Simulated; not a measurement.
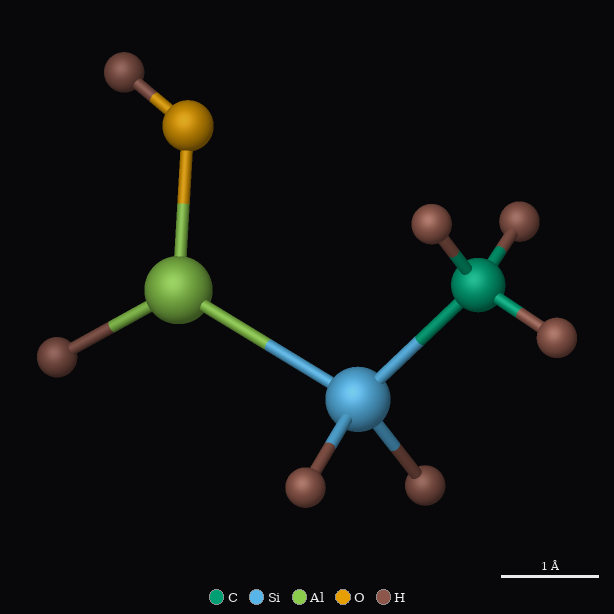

Every bond is drawn as one stick, whatever its order.

The geometry was computed by an optimisation with PBE0-D4/def2-TZVP.

Give the formula.

Answer. CH₇AlOSi, 11 atoms: 1 carbon, 7 hydrogen, 1 aluminium, 1 oxygen and 1 silicon.

How many bonds of each kind are drawn?

Answer. 3 C–H, 2 Si–H, 1 C–Si, 1 Al–Si, 1 Al–O, 1 Al–H, 1 O–H.

Name some functional groups or characteristic bonds that it holds.

Answer. Among them: Si–H bond.

Write the SMILES.

Answer. C[SiH2][AlH][OH]

The parts below concern this one geometry. Atoms keep their numbers from picture to picture.

## Shape

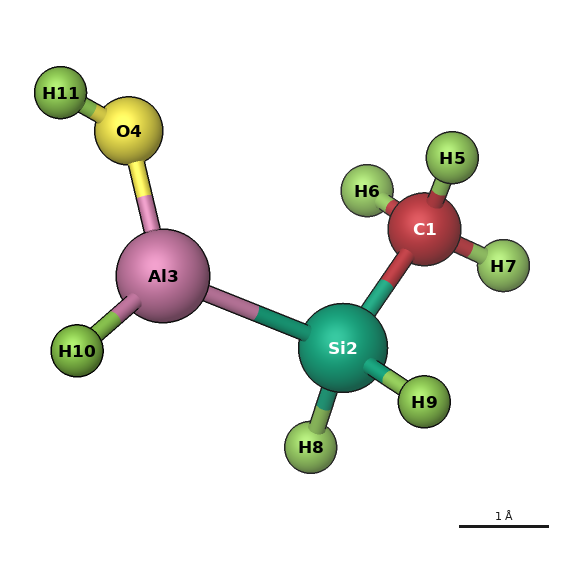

Give these bond angles: Si2–C1–H5, Si2–C1–H6, Si2–C1–H7, C1–Si2–Al3, C1–Si2–H8, C1–Si2–H9, Al3–Si2–H8, Al3–Si2–H9, Si2–Al3–O4, Si2–Al3–H10, O4–Al3–H10, Al3–O4–H11.

| angle | degrees |
| --- | --- |
| Si2–C1–H5 | 110.6 |
| Si2–C1–H6 | 110.6 |
| Si2–C1–H7 | 111.0 |
| C1–Si2–Al3 | 113.6 |
| C1–Si2–H8 | 109.6 |
| C1–Si2–H9 | 109.6 |
| Al3–Si2–H8 | 109.0 |
| Al3–Si2–H9 | 109.3 |
| Si2–Al3–O4 | 115.2 |
| Si2–Al3–H10 | 126.6 |
| O4–Al3–H10 | 118.2 |
| Al3–O4–H11 | 123.1 |

## Electronic properties

Level of theory: RKS PBE-D4/def2-TZVPP.

Predict the main results.

- dipole moment: 0.88 D
- HOMO energy (Kohn–Sham orbital): −6.17 eV
- LUMO energy (Kohn–Sham orbital): −1.98 eV
- HOMO–LUMO gap: 4.19 eV
- dispersion correction: −19.1 kJ/mol

## Vibrations

Harmonic vibrations computed with RKS PBE0-D4/def2-TZVP at a stationary point of the same level.

List the wavenumbers.

Answer. 27 modes: 30, 83, 148, 217, 303, 371, 414, 483, 569, 606, 668, 703, 709, 841, 887, 890, 931, 1275, 1451, 1452, 1891, 2173, 2175, 3055, 3141, 3142, 3948 cm⁻¹.

## Charges

The questions are on Mulliken charges. Level of theory: RKS ωB97M-V/def2-TZVPP.

Give the Mulliken charges atom by atom.

```json
{"atom": "C1", "value (e)": "−0.44"}
{"atom": "Si2", "value (e)": "0.04"}
{"atom": "Al3", "value (e)": "0.48"}
{"atom": "O4", "value (e)": "−0.40"}
{"atom": "H5", "value (e)": "0.12"}
{"atom": "H6", "value (e)": "0.12"}
{"atom": "H7", "value (e)": "0.12"}
{"atom": "H8", "value (e)": "−0.04"}
{"atom": "H9", "value (e)": "−0.04"}
{"atom": "H10", "value (e)": "−0.12"}
{"atom": "H11", "value (e)": "0.16"}
```

Mulliken values depend strongly on the basis set and can even reverse the polarity of a bond.

Wall time of the runs with 11 atoms in the input: PBE-D4/def2-TZVPP single point, 2.8 s; wB97M-V/def2-TZVPP single point, 11 s; PBE0-D4/def2-TZVP relaxation, 29 s; PBE0-D4/def2-TZVP vibrational analysis, 2.4 min. They ran on 2 threads of Intel Xeon Platinum 8488C. Launch command: `dft run in.yaml --threads 2 --pin off --events-out ev --progress --plain --max-ram 4352MiB`. The times give a sense of scale, and aren't a controlled comparison. The hosts were shared, and the program was a development build.
